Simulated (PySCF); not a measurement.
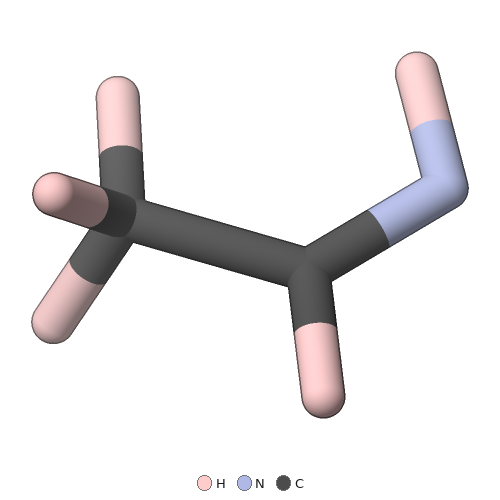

The geometry was computed by an optimisation with PBE0-D3(BJ)/def2-SVP. No frequency run is at hand to confirm it as a minimum. Level of theory: PBE0/def2-SVPD in acetone (IEF-PCM) (PySCF 2.14.0). Excitations: vertical, linear response.

Question: What is the dipole moment?

Answer: 3.36 D.

Question: Give the mean static polarisability at this level.

Answer: 44.5 bohr³.

Question: Estimate the lowest vertical singlet excitation.

Answer: 5.58 eV.

Question: Give the HOMO energy (Kohn–Sham orbital) at this level.

Answer: −7.77 eV.

Timing: the TDDFT PBE0/def2-SVPD run behind this (8 atoms in its input) took 3 s of wall time on one thread of Arm Neoverse V2, with a peak memory of 0.45 GiB. The host was shared with other jobs.
